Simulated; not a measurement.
# Lattice dynamics of NaAlTeO (built on the sites of a database entry of NaAlO2)

The cell of NaAlTeO (built on the sites of a database entry of NaAlO2) is at rest. What are its phonons?

Program: an electronic-structure code. Level of theory: DFT PBEsol, scalar-relativistic, plane waves, PAW. Results are calculated unless marked as measured.

The structure was built from a prototype and need not be the compound's stable phase.

## (1) Set-up

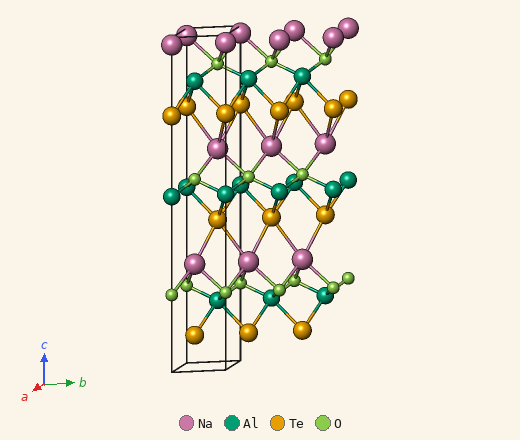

The starting structure, seen slightly off an axis (sodium pink, aluminium teal, tellurium orange, oxygen green). 1×3×1 cells are drawn. This picture shows the conventional cell, with its axes. Bonds to atoms that aren't drawn are left out. Some periodic images of atoms are drawn too.

Structure file:

```cif
data_structure
_symmetry_space_group_name_H-M 'P 1'
_symmetry_Int_Tables_number 1
_cell_length_a 7.2028
_cell_length_b 7.2028
_cell_length_c 7.2028
_cell_angle_alpha 27.298
_cell_angle_beta 27.298
_cell_angle_gamma 27.298
_cell_volume 69.36
loop_
_atom_site_label
_atom_site_type_symbol
_atom_site_fract_x
_atom_site_fract_y
_atom_site_fract_z
_atom_site_occupancy
Na1 Na 0.02190 0.02190 0.02190 1
Al2 Al 0.47525 0.47525 0.47525 1
Te3 Te 0.23409 0.23409 0.23409 1
O4 O 0.76876 0.76876 0.76876 1
```

## (2) Linear response at the zone centre

The cell comes from relaxations at this level that are not shown. The zone centre is the only wavevector solved here; it holds the modes that light can see, as far as symmetry allows. No field response is asked, since the mesh shows no gap.

File input.yaml:

```yaml
crystal:
  lattice:
    - [1.699696777, 0.9813203918, 6.9302681154]
    - [-1.699696777, 0.9813203918, 6.9302681154]
    - [0.0, -1.9626407835, 6.9302681154]
  atoms:
    - { symbol: Na, position: [0.0219008064, 0.0219008064, 0.0219008064] }
    - { symbol: Al, position: [0.4752508975, 0.4752508975, 0.4752508975] }
    - { symbol: Te, position: [0.234089801, 0.234089801, 0.234089801] }
    - { symbol: O, position: [0.7687584951, 0.7687584951, 0.7687584951] }
kpoints:
  mp_grid: { grid: [12, 12, 12] }
hamiltonian:
  xc: pbesol
scf:
  occupations: { method: methfessel_paxton, width: 0.15 }
output:
  eigenvalues: true
phonons:
  method: dfpt
```

On the command line:

```bash
$ dft run input.yaml --threads 4 --pin off --max-ram 7168MiB --backend cpu --events-out ev --progress --plain --runs-dir out
```

Numbers of over 12 decimals in the logs are rounded to 6 here.

The log of the run:

```text
Engine: dft, aarch64-unknown-linux-gnu
Pseudopotentials: kind: paw
Pseudopotential: Na, paw, valence charge 9, recommended cutoff 420 eV (normal), Na.paw
Pseudopotential: Al, paw, valence charge 3, recommended cutoff 420 eV (normal), Al.paw
Pseudopotential: Te, paw, valence charge 16, recommended cutoff 420 eV (normal), Te.paw
Pseudopotential: O, paw, valence charge 6, recommended cutoff 420 eV (normal), O.paw
Functional definition: PBEsol
  exchange = pbesol_x
  correlation = pbesol_c
Crystal: 4 atoms, lattice volume = 69.356 Å³
Basis set: ecut = 420 eV, 1385 PW (Γ), exchange–correlation on 100×100×100 points (8 copies of the dense FFT grid, shifted against one another)
Bands: 21, of which v1, the nominal top of the filled ones, is band 17 counted from 1 (16 counted from 0)
Symmetry: 6 space group operations
k-points: 476 of 1728 (irreducible under 2 space group operations, time reversal used)
Non-local potential: Na, projectors of the file, l = 0: 3, l = 1: 2, l = 2: 1
Non-local potential: Al, projectors of the file, l = 0: 2, l = 1: 2, l = 2: 1
Non-local potential: Te, projectors of the file, l = 0: 2, l = 1: 2, l = 2: 2, l = 3: 2
Non-local potential: O, projectors of the file, l = 0: 2, l = 1: 2, l = 2: 1
PAW form: soft (Blöchl's): semilocal exchange-correlation on the pseudo side does not see the compensation charge
PAW frozen core: Na, regenerated for the run's functional, and the local potential with it (the file was generated under x = pbe(κ = 0.804, μ = 0.219515), c = pbe(β = 0.066725))
PAW frozen core: Al, regenerated for the run's functional, and the local potential with it (the file was generated under x = pbe(κ = 0.804, μ = 0.219515), c = pbe(β = 0.066725))
PAW frozen core: Te, regenerated for the run's functional, and the local potential with it (the file was generated under x = pbe(κ = 0.804, μ = 0.219515), c = pbe(β = 0.066725))
PAW frozen core: O, regenerated for the run's functional, and the local potential with it (the file was generated under x = pbe(κ = 0.804, μ = 0.219515), c = pbe(β = 0.066725))
PAW one-centre angular grid: Na, 110 points (default); XC on 64 Gauss nodes
PAW one-centre angular grid: Al, 110 points (default); XC on 64 Gauss nodes
PAW one-centre angular grid: Te, 590 points (default); XC on 64 Gauss nodes
PAW one-centre angular grid: O, 110 points (default); XC on 64 Gauss nodes
Initial density: superposition of atomic densities (neutral atoms: chi_scale 0, normalization atom), corrected by the library's trained network
Initial wavefunctions: pseudopotential atomic-orbital guess
Functional: x = pbesol(κ = 0.804, μ = 0.123457), c = pbesol(β = 0.046)
SCF iter   1: F=—  HF=-9464.394340 eV  |F-HF|=—  |Δ(HF+E_count)|=         —  Δρ=1.31e-2  dr2=1.97e-1  ethr=1.77e-3  ⟨swp⟩=5.8  Hψ=49394  notcnv=0
preconditioner: auto → Kerker (q_TF=auto, 2.423 Å⁻¹)  [metal: Δε(μ)=0.023 eV  Ē_g=8.667 eV  σ=0.150 eV  W_gap=0.13  n_scr=16 (ndim 8)  ℏωp=16.7 eV  f_vac=0.001  D(μ)=0.74/eV (n_scr^D=2)]
SCF iter   2: F=—  HF=-9464.362145 eV  |F-HF|=—  |Δ(HF+E_count)|=   3.22e-2  S|Δr|=    0.00e0  Δρ=4.32e-3  dr2=2.97e-2  ethr=5.80e-4  ⟨swp⟩=2.0  Hψ=16723  notcnv=0  defer=3
SCF iter   3: F=—  HF=-9464.358352 eV  |F-HF|=—  |Δ(HF+E_count)|=   3.79e-3  S|Δr|=    0.00e0  Δρ=2.10e-3  dr2=1.52e-2  ethr=8.73e-5  ⟨swp⟩=1.0  Hψ=9989  notcnv=0  defer=3
SCF iter   4: F=—  HF=-9464.355341 eV  |F-HF|=—  |Δ(HF+E_count)|=   3.01e-3  S|Δr|=    0.00e0  Δρ=7.01e-4  dr2=7.87e-4  ethr=4.47e-5  ⟨swp⟩=2.0  Hψ=10656  notcnv=0  defer=3
SCF iter   5: F=—  HF=-9464.355227 eV  |F-HF|=—  |Δ(HF+E_count)|=   1.14e-4  S|Δr|=    0.00e0  Δρ=2.56e-4  dr2=1.37e-4  ethr=2.31e-6  ⟨swp⟩=2.0  Hψ=11250  notcnv=0  defer=3
SCF iter   6: F=—  HF=-9464.355195 eV  |F-HF|=—  |Δ(HF+E_count)|=   3.22e-5  S|Δr|=    0.00e0  Δρ=1.01e-4  dr2=1.49e-5  ethr=4.04e-7  ⟨swp⟩=2.1  Hψ=15708  notcnv=0  defer=3
SCF iter   7: F=—  HF=-9464.355191 eV  |F-HF|=—  |Δ(HF+E_count)|=   3.96e-6  S|Δr|=    0.00e0  Δρ=4.23e-5  dr2=1.94e-6  ethr=4.39e-8  ⟨swp⟩=2.1  Hψ=16053  notcnv=0  defer=3
SCF iter   8: F=—  HF=-9464.355184 eV  |F-HF|=—  |Δ(HF+E_count)|=   6.78e-6  S|Δr|=    0.00e0  Δρ=1.04e-5  dr2=1.36e-7  ethr=5.70e-9  ⟨swp⟩=2.1  Hψ=15064  notcnv=0  defer=4
SCF iter   9: F=—  HF=-9464.355184 eV  |F-HF|=—  |Δ(HF+E_count)|=   8.76e-9  S|Δr|=    0.00e0  Δρ=3.12e-6  dr2=1.85e-8  ethr=4.01e-10  ⟨swp⟩=2.0  Hψ=17614  notcnv=0  defer=4
SCF iter  10: F=—  HF=-9464.355184 eV  |F-HF|=—  |Δ(HF+E_count)|=   1.96e-9  S|Δr|=    0.00e0  Δρ=1.32e-6  dr2=3.82e-9  ethr=5.44e-11  ⟨swp⟩=2.0  Hψ=17599  notcnv=0  defer=4
SCF iter  11: F=—  HF=-9464.355184 eV  |F-HF|=—  |Δ(HF+E_count)|=  2.20e-10  S|Δr|=    0.00e0  Δρ=8.23e-7  dr2=9.22e-10  ethr=1.12e-11  ⟨swp⟩=2.1  Hψ=12251  notcnv=0  defer=4
SCF iter  12: F=—  HF=-9464.355184 eV  |F-HF|=—  |Δ(HF+E_count)|=  1.22e-10  S|Δr|=    0.00e0  Δρ=4.63e-7  dr2=1.42e-10  ethr=2.71e-12  ⟨swp⟩=2.0  Hψ=12567  notcnv=0  defer=4
SCF iter  13: F=—  HF=-9464.355184 eV  |F-HF|=—  |Δ(HF+E_count)|=  3.64e-11  S|Δr|=    0.00e0  Δρ=9.13e-8  dr2=1.38e-11  ethr=1.00e-12  ⟨swp⟩=2.0  Hψ=11376  notcnv=0  defer=4
SCF iter  14: F=-9464.355184 eV  HF=-9464.355184 eV  |F-HF|=1.82e-12  |Δ(HF+E_count)|=  1.82e-12  S|Δr|=    0.00e0  Δρ=3.24e-8  dr2=1.16e-12  ethr=1.00e-12  ⟨swp⟩=6.0  Hψ=42577  notcnv=0
the search or the solves at the SCF's close seem to have found levels that the self-consistency loop had missed (the run counts 2). By its estimate they hold under 1e-12 electrons; where the run keeps them, the occupations were computed again with them
SCF 1 converged in 14 iterations: F = -9464.355184 eV  dr2 = 1.16e-12
  greatest PAW one-centre occupation: 0.999 electrons in one spin orbital (limit 2), on the Na atom at site 0 (counted from 0), in its partial waves of l = 0
DFPT response loops at Γ: preconditioner auto → Kerker (q_TF=auto, 2.423 Å⁻¹) (partly filled bands, converged f_vac=0.001); β = 1.00, the filter's whole step (`scf.mixing.beta` (0.50) is not read by the response loops under this deck's `scf.mixing.preconditioner`; to damp them name `kerker` or `kerker_dos`, under which they read `scf.mixing.beta`, and type it under 1.00, their step now; both keys bind the ground state too); Broyden in place of MSR1
SCF converged after 14 iterations
Stability not checked: this state was not tested for a lower state beside it, because cold or Methfessel-Paxton smearing, or corrected tetrahedra, fill the levels in a way that the test cannot read (fill_not_monotonic; see scf.lower_state_search)
Free energy (F): -9464.355184 eV
Harris-Foulkes:  -9464.355184 eV  (|F-HF|=1.82e-12)
Internal energy: -9464.354141 eV  (E = F + TS)
E sigma→0 (E₀):  -9464.354923 eV
Entropy (-TS):   -0.001043 eV (-0.261 meV/atom)
Fermi energy:    9.642840 eV
--- Per-component energies (eV) ---
  E_band       = -422.837769
  E_kinetic    = 502.029523
  E_local      = -2771.881556  (includes V_loc(G=0)·N_el)
  E_nonlocal   = -134.405295
  E_hartree    = 1359.250452
  E_xc         = -276.224565
  E_vxc        = -279.512353  (∫ρ·V_xc dr)
  E_paw        = -5444.263505  (= ΣΔE_a)
  E_vpaw       = -457.571092  (= ΣTr[D̂ρ^β])
  E_aug_tail   = 0.002105  (compensation charges beyond the density's cutoff)
  E_ewald      = -2699.345236
  E_core_change = 0.483936  (= ΣΔE_core)
  E_smearing   = -0.001043  (= −TS)
  E_closure    = -0.000000  (closes the sum)
  Σ components = -9464.355184   (vs F -9464.355184, Δ=0.00e0)
--- Band table (eV; the first three rows and the last of 476) ---
  k-point 0: bands = [... 13 lower, 4.5121, 5.6699, 7.6155, 10.9165, 10.9165, 12.7351, 15.3602, 15.5116]
  k-point 1: bands = [... 13 lower, 4.4707, 5.7655, 7.8973, 10.0201, 10.6879, 12.8654, 14.7402, 15.2771]
  k-point 2: bands = [... 13 lower, 4.3606, 5.8878, 8.0713, 8.7997, 10.1639, 13.0304, 13.7317, 14.9146]
  k-point 475: bands = [... 13 lower, 4.5129, 4.5850, 9.0305, 10.9067, 10.9067, 11.0433, 15.5196, 15.5424]
--- Phonons (Γ-DFPT): 8 representative perturbations + reference, on 476 of 1728 k-points (Σ response iterations 25) ---
  k mesh reduced under 2 symmetry operations, with k and −k counted as one. Each operation leaves every solved perturbation unchanged. A smaller set is not used because it would not reduce the number of displacements times k-points to solve
  ASR residual: 3.542e-5 → 0.000e0 eV/Å²; symmetrization residual: 1.534e-5 eV/Å²
  ASR residual per site (eV/Å²): 3.54e-5 1.80e-6 1.49e-6 1.15e-5
  Γ frequencies (cm⁻¹): 0.00 0.00 0.00 57.56 57.56 103.84 103.84 143.97 143.97 168.57 246.51 379.15
  non-analytic LO–TO correction: not included (Born effective charges unavailable; polar crystals: no LO–TO splitting at Γ)
```

Run time: 4.7 min. Hardware: 4 threads of Arm Neoverse V2, shared host; peak memory 2.4 GiB; 18 min of CPU time.

In the SCF lines HF is the Harris–Foulkes energy and dr2 the Hartree energy of the density residual, in eV; the loop may stop once dr2 is under the threshold and the program's other checks hold. Hψ counts applications of the Hamiltonian.

This step gave:

- volume per atom: 17.34 Å³
- gap on the k-mesh: 0 eV
- sum-rule residual before enforcement: 3.54e-5 eV/Å²
- point group: 3m
- highest optical mode at the zone centre (no LO-TO term): 379.1 cm⁻¹
- lowest optical zone-centre mode: 57.56 cm⁻¹

Patterns of degenerate modes are one choice out of their space. The modes at Γ (shares of kinetic energy by element, %):

| mode | frequency (cm⁻¹) | symmetry | Na % | Al % | Te % | O % |
| --- | --- | --- | --- | --- | --- | --- |
| 1 | 0.0 | acoustic | 12 | 14 | 66 | 8 |
| 2 | 0.0 | acoustic | 12 | 14 | 66 | 8 |
| 3 | 0.0 | acoustic | 12 | 14 | 66 | 8 |
| 4 | 57.6 | E | 6 | 6 | 9 | 79 |
| 5 | 57.6 | E | 6 | 6 | 9 | 79 |
| 6 | 103.8 | E | 75 | 4 | 12 | 9 |
| 7 | 103.8 | E | 75 | 4 | 12 | 9 |
| 8 | 144.0 | E | 7 | 77 | 13 | 3 |
| 9 | 144.0 | E | 7 | 77 | 13 | 3 |
| 10 | 168.6 | A1 | 69 | 8 | 23 | 0 |
| 11 | 246.5 | A1 | 15 | 35 | 11 | 39 |
| 12 | 379.1 | A1 | 4 | 43 | 0 | 53 |

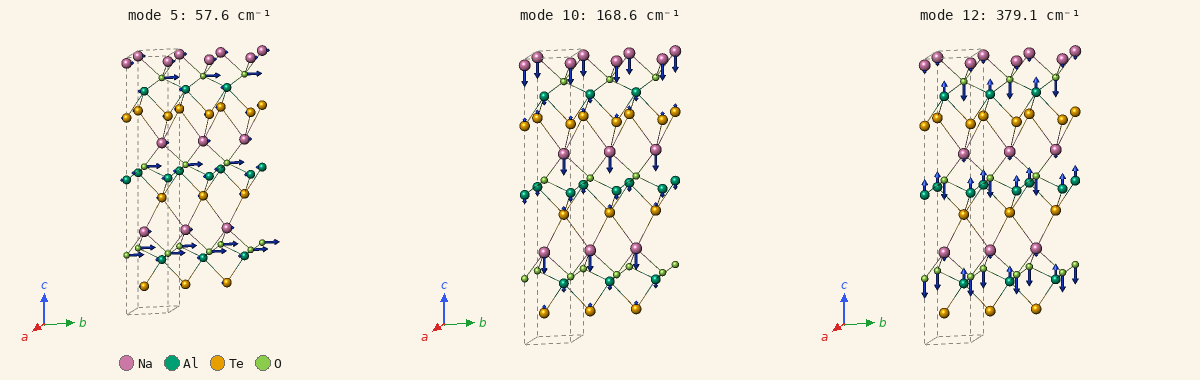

Displacement patterns of modes 5, 10 and 12 at Γ; arrows are exaggerated. Bonds to atoms that aren't drawn are left out. 1×3×1 conventional cells are drawn. Some periodic images of atoms are drawn too.

Before it was imposed, the acoustic sum rule was missed by 3.5e-5 eV/Å². Small misses are needed for a sound result but don't prove that mesh and cutoff are converged. The lowest optical mode is real, 57.6 cm⁻¹.

## (3) Outcome

```
space group (within 0.01 Å)                             : R3m
volume per atom                                         : 17.3 Å³
electronic character                                    : no gap on this mesh
highest optical mode at the zone centre (no LO-TO term) : 379 cm⁻¹
lowest optical zone-centre mode                         : 57.6 cm⁻¹
imaginary modes at Γ (the only wavevector solved)       : none
```

**Reading.** The structure is stable against zone-centre distortions, since no mode there is imaginary; other wavevectors were not solved, so zone-boundary instabilities are untested. The optical modes at Γ span 58 to 379 cm⁻¹. No dispersion was computed. With no gap, or one that is small against the smearing, the frequencies hang on the k mesh and the smearing, most of all near Kohn anomalies. Spin-orbit coupling is left out, which can matter for the heavy elements here. The starting cell was built on a prototype and not taken from a measurement, so the phase need not exist. These are harmonic frequencies at zero temperature: anharmonic shifts, linewidths and thermal expansion are left out.

[Logs are printed without paths, hosts, clocks, repeated set-up lines and the standing remarks that a program may print on its own settings, such as how far it seeks lower states.]

[Hosts, paths, dates, database ids (printed as entryN), source tags and the programs' standing remarks are cut or masked in the printed files.]
